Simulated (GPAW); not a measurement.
**AsP (puckered monolayer): changed settings of a GW run in GPAW**

What do changed inputs do to GW on AsP (puckered monolayer)?

Calculated with GPAW 26.7.0; LDA and many-body steps on it, plane waves.

## (1) Starting point

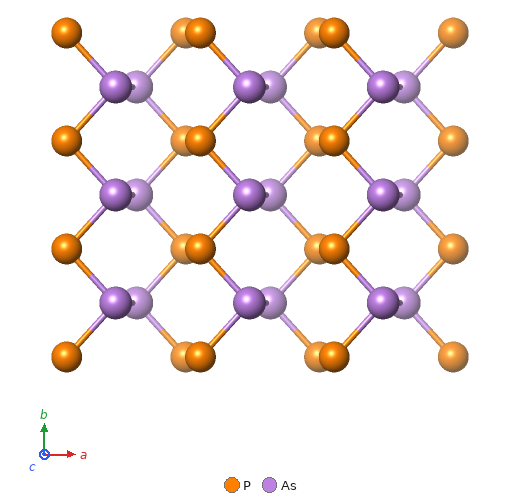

The cell as given, from above (phosphorus orange, arsenic purple). 3×3×1 cells are drawn. Some periodic images of atoms are drawn too.

The cell holds 4 atoms: 2 P and 2 As. Its edges and angles: a = 4.319 Å, b = 3.487 Å, c = 13.100 Å, α = 90.0°, β = 90.0°, γ = 90.0°. Vacuum lies along c.

Structure file:

```xyz
4
Lattice="4.3187 0.0000 0.0000 0.0000 3.4867 0.0000 0.0000 0.0000 13.1000" Properties=species:S:1:pos:R:3
P     0.2370    0.0000    7.6189
As    1.8183    1.7434    7.7452
As    2.5004    1.7434    5.3548
P     4.0817    0.0000    5.4811
```

The structure was relaxed with LDA. The runs that relaxed it are not among those shown.

## (2) Base

This step: GPAW 26.7.0; G0W0 on LDA, plane waves, PAW.

G0W0 replaces the xc potential by the self-energy, built once from these orbitals. Only a window of levels is corrected, while the sums run over the empty bands that the input names.

run.py

```python
import json
import numpy as np
from gpaw.mpi import world
from gpaw.response.g0w0 import G0W0

gw = G0W0('full.gpw',
    filename='gw',
    kpts=[0, 10],
    bands=(8, 12),
    ecut=18,
    nbands=34,
    truncation='2D',
    integrate_gamma='sphere',
    q0_correction=True,
    frequencies={'type': 'nonlinear', 'domega0': 0.15, 'omega2': 15.0},
    eta=0.1,
    nblocksmax=True)
gw.calculate()
res = {mode: {k: v for k, v in r.items() if k != 'sigma_eskwn'}
       for mode, r in gw.all_results.items()}

if world.rank == 0:
    with open('result.json', 'w') as f:
        json.dump(res, f, default=lambda x: x.tolist())
```

On the command line:

```sh
mpirun -n 8 gpaw python run.py
```

Numbers of over 12 decimals in the logs are rounded to 6 here.

Output:

```text
Using integrator: PointIntegrator
NonLinearFrequencyDescriptor(from 0.000 to 29.313 eV, 109 points)
Nonperiodic BCs:  [False False  True]
Using integrator: PointIntegrator
NonLinearFrequencyDescriptor(from 0.000 to 29.313 eV, 109 points)
Nonperiodic BCs:  [False False  True]
Applying analytical 2D correction to W:
    Evaluating Gamma point contribution to W on a 17x15x1 grid
  ___  _ _ _
 |   || | | |
 | | || | | |
 |__ ||_____|
 |___|

BZ k-points: Symmetries present (total): 4

  [... matrices ...]
48 k-points: 6 x 8 x 1 Monkhorst-Pack grid + [1/12,1/16,0.000000]
20 k-points in the irreducible part of the Brillouin zone
       k-points in crystal coordinates                weights
   0:     0.00000000    0.00000000    0.00000000          1/48
   1:     0.00000000    0.12500000    0.00000000          2/48
   2:     0.00000000    0.25000000    0.00000000          2/48
   3:     0.00000000    0.37500000    0.00000000          2/48
   4:     0.00000000    0.50000000    0.00000000          1/48
   5:     0.16666667    0.00000000    0.00000000          2/48
   6:     0.16666667    0.12500000    0.00000000          4/48
   7:     0.16666667    0.25000000    0.00000000          4/48
   8:     0.16666667    0.37500000    0.00000000          4/48
   9:     0.16666667    0.50000000    0.00000000          2/48
          ...
  19:     0.50000000    0.50000000    0.00000000          1/48

Distributing spins, k-points and bands (1 x 2 x 4) over 2 processes
Number of blocks: 4

Quasi particle states:
k-points (IBZ indices): [0, 10]
Band range: (8, 12)
  [... matrices ...]
Computational parameters:
Plane wave cut-off: 18 eV
Number of bands: 34
Coulomb cutoff: 2D
Broadening: 0.1 eV

fxc modes: GW
Kernel: RPA
Using full-frequency real axis integration
Summing all q:

Calculating screened Coulomb potential
2D Coulomb truncation
NonLinearFrequencyDescriptor(from 0.000 to 29.313 eV, 109 points)
Removing empty qpoint cache files...

Calculating chi0 body with:
    Ground state adapter containing:
    Number of spins: 1
    Number of kpoints: 48
    Number of irreducible kpoints: 20
    Number of completely occupied states: 10
    Number of partially occupied states: 10
    Occupied states memory: 4.6142578125 M / cpu

    Linear response parametrization:
    q_c: [1.3877787807814457e-17, 0.0, 0.0]
    Number of frequency points: 109
    Planewave cutoff: 18.0
    Number of bands: 34
    Number of planewaves: 33
    Broadening (eta): 0.1
    comm.size: 8
    kncomm.size: 2
    blockcomm.size: 4

    Memory estimate of potentially large arrays:
        chi0_wGG: 0.452808 M / cpu
Integrating chi0 body.

Symmetries of q_c:
    Direct symmetries (Uq -> q): 4
    Indirect symmetries (TUq -> q): 0
In total 4 allowed symmetries.

  [... matrices ...]
20 groups of equivalent kpoints. 58.333333% reduction.

Integral kind: spectral function
Integrating chi0 head and wings.

Symmetries of q_c:
    Direct symmetries (Uq -> q): 4
    Indirect symmetries (TUq -> q): 0
In total 4 allowed symmetries.

  [... matrices ...]
20 groups of equivalent kpoints. 58.333333% reduction.

Integral kind: spectral function wings

Calculating chi0 body with:
    Ground state adapter containing:
    Number of spins: 1
    Number of kpoints: 48
    Number of irreducible kpoints: 20
    Number of completely occupied states: 10
    Number of partially occupied states: 10
    Occupied states memory: 4.6142578125 M / cpu

[... the further q-points ...]

Results:
f:      Occupation numbers
eps:     KS-eigenvalues [eV]
vxc:     KS vxc [eV]
exx:     Exact exchange [eV]
sigma:   Self-energies [eV]
dsigma:  Self-energy derivatives
Z:       Renormalization factors
qp:      QP-energies [eV]

k-point 0 (0): (0.000, 0.000, 0.000)                GW
band       f     eps     vxc     exx   sigma  dsigma       Z      qp
                                                                   GW
   8   1.000  -1.840 -15.054 -16.481   2.231  -0.388   0.720  -1.261
   9   1.000  -0.316 -14.565 -15.677   1.889  -0.380   0.725   0.247
  10   0.000   0.209 -11.263  -7.665  -2.032  -0.386   0.722   1.339
  11   0.000   1.340 -12.255  -7.726  -2.479  -0.381   0.724   2.825

k-point 1 (10): (0.333, 0.000, 0.000)                GW
band       f     eps     vxc     exx   sigma  dsigma       Z      qp
                                                                   GW
   8   1.000  -2.014 -15.086 -16.555   2.279  -0.387   0.721  -1.430
   9   1.000  -0.077 -14.744 -15.463   1.652  -0.368   0.731   0.605
  10   0.000   0.897 -14.375 -10.086  -2.061  -0.377   0.726   2.516
  11   0.000   1.442 -12.087  -7.981  -2.268  -0.406   0.711   2.749
```

Run time: 32 s. Hardware: 8 MPI ranks of Arm Neoverse V1, shared host; peak memory 2.3 GiB; 4.3 min of CPU time.

This step gave:

```
G0W0 gap on the points computed              : 0.7345 eV
least direct G0W0 gap on the computed points : 1.092 eV
Z at the valence top                         : 0.7312
Z at the conduction bottom                   : 0.7217
starting gap on the mesh                     : 0.2864 eV
k of the valence top                         : 0.3333, 0, 0
k of the conduction bottom                   : 0, 0, 0
```

The gap on the mesh goes from 0.29 eV to 0.73 eV, a correction of +0.45 eV.

## (3) Unknown treatment of q = 0

run.py: that of step 2 with these lines changed.

```diff
@@ -9,6 +9,6 @@
     bands=(8, 12),
-    ecut=18,
-    nbands=34,
+    ecut=24,
+    nbands=52,
     truncation='2D',
-    integrate_gamma='sphere',
+    integrate_gamma='analytic',
     q0_correction=True,
```

On the command line:

```sh
mpirun -n 8 gpaw python run.py
```

Output:

```text

--- the script ended with ---
KeyError: 'analytic'
```

The job ended after 12 s (8 MPI ranks; peak memory 0.94 GiB).

The run stopped with an error after 12 s.

The fault put into this input: unknown treatment of q = 0.

## (4) Side by side

Times are wall times on 8 MPI ranks of Arm Neoverse V1, shared host, good to a factor of about two.

| run | mesh | bands | screening cutoff (eV) | DFT gap (eV) | gap on the mesh (eV) | direct (eV) | time |
| --- | --- | --- | --- | --- | --- | --- | --- |
| base | 6×8×1 | 34 | 18 | 0.286 | 0.734 | 1.092 | 32 s |

## (5) What came out

| Quantity | Value |
| --- | --- |
| base | 0.734 eV |
| known limits | not at the basis limit; no spin-orbit coupling |

In words: Bands and cutoff are finite, so the gap is not at the basis limit. The miss can reach some tenths of an eV and take either sign; the mesh is an error of its own. These stock PAW sets were not made for GW; the filled d or f shell of As lies in the frozen core, which bears on start and correction. In the G0W0 run levels were corrected at 2 k points alone, so a gap called «on the mesh» is the least over those, and an edge elsewhere would be missed. Mesh or cutoff lie under what a gap needs, so these runs test behaviour and cost; their gaps are not to be quoted. The many-body steps are scalar-relativistic: spin-orbit coupling is not in them.

[Paths, hosts, dates, memory and timing lines, banners, echoed tables and standing remarks are left out of the program output.]

[Logs are printed without paths, hosts, clocks, repeated set-up lines and the standing remarks that a program may print on its own settings, such as how far it seeks lower states.]

[Runs of the session that timed out or met a known fault of the program may be left out.]

[Hosts, paths, dates, database ids (printed as entryN), source tags and the programs' standing remarks are cut or masked in the printed files.]
